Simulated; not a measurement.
Run report: TaGa$_{2}$, single-point calculation

The run: single-point calculation of TaGa$_{2}$ (P6/mmm, 3 atoms in the cell). Method and program: DFT, PBE, plane waves, PAW, no spin polarisation.

The structure was made by swapping elements on the sites of another compound; it need not be a known phase. Figures and captions count atoms from 1; the log counts them from 0 in places.

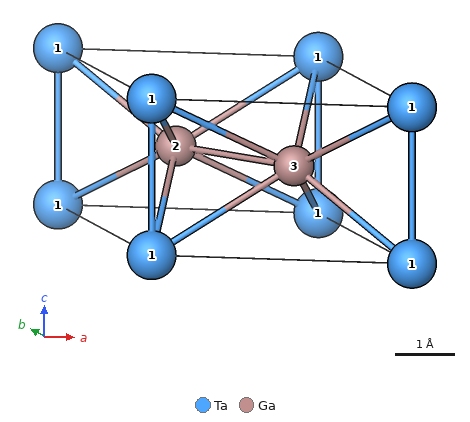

*The structure as given in the input (ball-and-stick view of the cell of the calculation, seen slightly off an axis; atoms are numbered from 1 in the order of the input).*

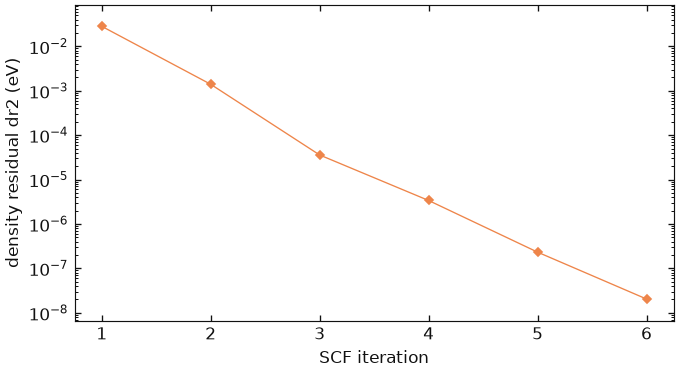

*Convergence of the self-consistent field: density residual dr2 against the SCF iteration.*

The residual falls at every step.

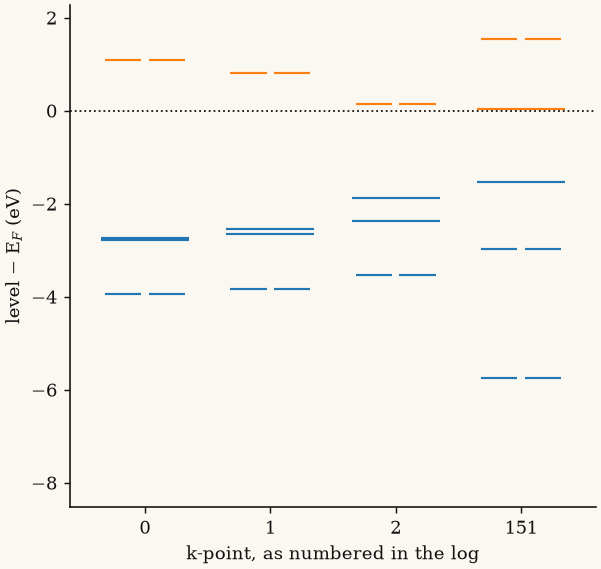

*Kohn–Sham levels near the Fermi level (dotted) at the few k-points that the log prints; levels within 0.02 eV of each other stand side by side.*

The system is metallic on the full mesh.

The input that produced these results follows, with the program's output.

The input
```yaml
crystal:
  lattice:
    - [4.53627103, -1.0e-10, 0.0]
    - [-2.2681355149, 3.9285259505, 0.0]
    - [0.0, 0.0, 2.7487807614]
  atoms:
    - { symbol: Ta, position: [0.0, 0.0, 0.0] }
    - { symbol: Ga, position: [0.3333333333, 0.6666666667, 0.5] }
    - { symbol: Ga, position: [0.6666666667, 0.3333333333, 0.5] }
basis:
  ecutwfc: 420
kpoints:
  mp_grid: { grid: [12, 12, 14] }
hamiltonian:
  xc: pbe
scf:
  occupations: { method: methfessel_paxton, width: 0.001 }
  eigensolver: { kind: davidson }
output:
  forces: true
  eigenvalues: true
  stress: true
```

Command:
```bash
dft run input.yaml --threads 1 --pin off --max-ram 2560MiB --backend cpu --events-out ev --progress --plain --runs-dir out
```

The program's output
```
Engine: dft, x86_64-unknown-linux-gnu
Pseudopotentials: kind: paw
Pseudopotential: Ta, paw, valence charge 13, recommended cutoff 420 eV (normal), Ta.paw
Pseudopotential: Ga, paw, valence charge 13, recommended cutoff 420 eV (normal), Ga.paw
Functional definition: PBE
  parameter kappa = 0.804
  parameter beta = 0.06672455060314922
  exchange = pbe_x(kappa = kappa, mu = beta*pi^2/3)
  correlation = pbe_c(beta = beta)
Crystal: 3 atoms, lattice volume = 48.986 Å³
Basis set: ecut = 420 eV, 951 PW (Γ), exchange–correlation on 64×64×40 points (8 copies of the dense FFT grid, shifted against one another)
Bands: 24, of which v1, the nominal top of the filled ones, is band 20 counted from 1 (19 counted from 0)
Symmetry: 24 space group operations
Space group: P6/mmm (ITA 191), of the structure as read, at distance tolerance 3.7e-5 Å
k-points: 152 of 2016
Non-local potential: Ta, projectors of the file, l = 0: 3, l = 1: 2, l = 2: 2, l = 3: 1
Non-local potential: Ga, projectors of the file, l = 0: 2, l = 1: 2, l = 2: 3, l = 3: 1
PAW form: soft (Blöchl's): semilocal exchange-correlation on the pseudo side does not see the compensation charge
PAW one-centre angular grid: Ta, 590 points (default); XC on 64 Gauss nodes
PAW one-centre angular grid: Ga, 590 points (default); XC on 64 Gauss nodes
Initial density: superposition of atomic densities (neutral atoms: chi_scale 0, normalization atom), corrected by the library's trained network
Initial wavefunctions: pseudopotential atomic-orbital guess
Functional: x = pbe(κ = 0.804, μ = 0.2195149727645171), c = pbe(β = 0.06672455060314922)
SCF iter   1: F=—  HF=-17498.231217 eV  |F-HF|=—  |Δ(HF+E_count)|=         —  Δρ=7.08e-3  dr2=2.83e-2  ethr=1.77e-3  ⟨swp⟩=5.2  Hψ=14706  notcnv=0
preconditioner: auto → none  [insulator: Δε(μ)=0.021 eV  Ē_g=13.665 eV  σ=0.001 eV  W_gap=1.00  n_scr=8 (ndim 8)  ℏωp=29.5 eV  f_vac=0.000  D(μ)=-0.00/eV (n_scr^D=0)  ε∞_Penn≈5.7]
iter 2 solved again at ethr=3.68e-6 eV; its pass at ethr=7.27e-5 eV (dr2=1.43e-3 eV) is discarded
SCF iter   2: F=—  HF=-17498.222274 eV  |F-HF|=—  |Δ(HF+E_count)|=   8.94e-3  S|Δr|=    0.00e0  Δρ=1.72e-3  dr2=1.40e-3  ethr=3.68e-6  ⟨swp⟩=3.7  Hψ=16425  notcnv=0  defer=38
SCF iter   3: F=—  HF=-17498.222048 eV  |F-HF|=—  |Δ(HF+E_count)|=   2.26e-4  S|Δr|=    0.00e0  Δρ=4.41e-4  dr2=3.58e-5  ethr=3.60e-6  ⟨swp⟩=4.1  Hψ=8847  notcnv=0  defer=16
SCF iter   4: F=—  HF=-17498.222065 eV  |F-HF|=—  |Δ(HF+E_count)|=   1.67e-5  S|Δr|=    0.00e0  Δρ=1.54e-4  dr2=3.38e-6  ethr=9.17e-8  ⟨swp⟩=4.1  Hψ=10182  notcnv=0  defer=20
SCF iter   5: F=—  HF=-17498.222069 eV  |F-HF|=—  |Δ(HF+E_count)|=   3.94e-6  S|Δr|=    0.00e0  Δρ=2.08e-5  dr2=2.32e-7  ethr=8.65e-9  ⟨swp⟩=4.0  Hψ=9040  notcnv=0  defer=12
SCF iter   6: F=-17498.222069 eV  HF=-17498.222069 eV  |F-HF|=4.97e-9  |Δ(HF+E_count)|=   8.83e-8  S|Δr|=    0.00e0  Δρ=8.08e-6  dr2=2.04e-8  ethr=5.95e-10  ⟨swp⟩=4.1  Hψ=9802  notcnv=0  defer=10
the search or the solves at the SCF's close seem to have found levels that the self-consistency loop had missed (the run counts 1). By its estimate they hold under 1e-12 electrons; where the run keeps them, the occupations were computed again with them
SCF 1 converged in 6 iterations: F = -17498.222069 eV  dr2 = 2.04e-8
  Residual-converged pass: ⟨swp⟩=3.0  Hψ=7879  notcnv=0  max |occ|·‖R‖ = 6.6e-6 eV (tolerance 6.7e-6 eV)  dr2=2.07e-8  dr2_onsite=2.82e-9  max |Δocc| = 7.9e-9
  greatest PAW one-centre occupation: 0.999 electrons in one spin orbital (limit 2), on the Ta atom at site 0 (counted from 0), in its partial waves of l = 0
SCF converged after 6 iterations
Stability not checked: this state was not tested for a lower state beside it, because cold or Methfessel-Paxton smearing, or corrected tetrahedra, fill the levels in a way that the test cannot read (fill_not_monotonic; see scf.lower_state_search)
Free energy (F): -17498.222069 eV
Harris-Foulkes:  -17498.222069 eV  (|F-HF|=4.97e-9)
Internal energy: -17498.222069 eV  (E = F + TS)
E sigma→0 (E₀):  -17498.222069 eV
Entropy (-TS):   -0.000000 eV (-0.000 meV/atom)
Fermi energy:    15.013426 eV
Step filling:    the computed levels leave a gap of 0.0012 eV = 1.2 smearing widths at the electron count; against every level under it full and every level over it empty, smearing changes F+E_penalty+E_count by +7.12e-4 meV and its σ→0 estimate by +7.67e-4 meV
--- Per-component energies (eV) ---
  E_band       = -97.951822
  E_kinetic    = 599.421111
  E_local      = -3855.858178  (includes V_loc(G=0)·N_el)
  E_nonlocal   = 862.910063
  E_hartree    = 1775.684761
  E_xc         = -357.648365
  E_vxc        = -321.559839  (∫ρ·V_xc dr)
  E_paw        = -12373.572187  (= ΣΔE_a)
  E_vpaw       = -934.230085  (= ΣTr[D̂ρ^β])
  E_aug_tail   = -0.000073  (compensation charges beyond the density's cutoff)
  E_ewald      = -4149.159200
  E_smearing   = -0.000000  (= −TS)
  E_closure    = -0.000000  (closes the sum)
  Σ components = -17498.222069   (vs F -17498.222069, Δ=0.00e0)
--- Forces (eV/Å), atoms counted from 1 ---
  atom   1  Ta    -0.00000000     0.00000000     0.00000000
  atom   2  Ga    -0.00000000    -0.00000000    -0.00000000
  atom   3  Ga     0.00000000     0.00000000     0.00000000
  max |Σ_I F_I| component: 4.63e-18 eV/Å
--- Stress (GPa, compression-positive) ---
       -0.199383      -0.000000       0.000000
       -0.000000      -0.199383      -0.000000
        0.000000      -0.000000       0.151754
  P = ⅓ Tr σ = -0.0823 GPa (-0.823 kbar)
--- Band table (eV; the first three rows and the last of 152) ---
  k-point 0: bands = ["-52.8974", "-19.5091", "-19.5091", "-18.7441", "-0.1836", "0.0205", "0.0626", "0.0626", "0.1773", "0.1773", "0.1776", "0.1776", "0.3043", "0.3043", "3.4521", "11.0630", "11.0630", "12.2333", "12.2824", "16.1050", "16.1050", "18.6555", "18.6555", "20.6610"]
  k-point 1: bands = ["-52.8934", "-19.5025", "-19.5025", "-18.8036", "-0.1668", "0.0422", "0.0632", "0.0632", "0.1655", "0.1655", "0.1776", "0.1776", "0.2974", "0.2974", "3.5669", "11.1689", "11.1689", "12.3714", "12.4749", "15.8129", "15.8129", "18.8978", "18.8978", "20.4871"]
  k-point 2: bands = ["-52.8822", "-19.4842", "-19.4842", "-18.9677", "-0.1204", "0.0642", "0.0642", "0.1032", "0.1341", "0.1341", "0.1775", "0.1775", "0.2782", "0.2782", "3.9082", "11.4832", "11.4832", "12.6410", "13.1359", "15.1544", "15.1544", "19.0435", "19.4541", "19.4541"]
  k-point 151: bands = ["-52.8165", "-19.8586", "-19.3804", "-19.3804", "-0.1061", "-0.0828", "0.0518", "0.0518", "0.0673", "0.0673", "0.1940", "0.3856", "0.3856", "0.4101", "9.2642", "9.2642", "12.0321", "12.0321", "13.4845", "15.0531", "16.5639", "16.5639", "17.3436", "17.3436"]
```

Results in brief

- outcome: converged
- space group (tolerance 0.01 Å): P6/mmm (191)
- electrons treated: 39
- free energy: −17498.2221 eV
- Fermi energy: 15.013 eV
- gap on the k-point mesh: none (metallic)
- pressure: −0.08 GPa
- largest force (length of the vector): under 0.001 eV/Å
- hardware: 1 thread of Intel Xeon (Granite Rapids), 192 GiB of memory available, shared host
- wall time: 6.5 s
- peak memory: 0.42 GiB

Notes

Settings chosen away from the usual ones: scf.eigensolver.kind set to davidson; scf.occupations.method set to methfessel_paxton (from gaussian); scf.occupations.width set to 0.001 (from 0.1). Spin–orbit coupling is left out, which matters for Ta.
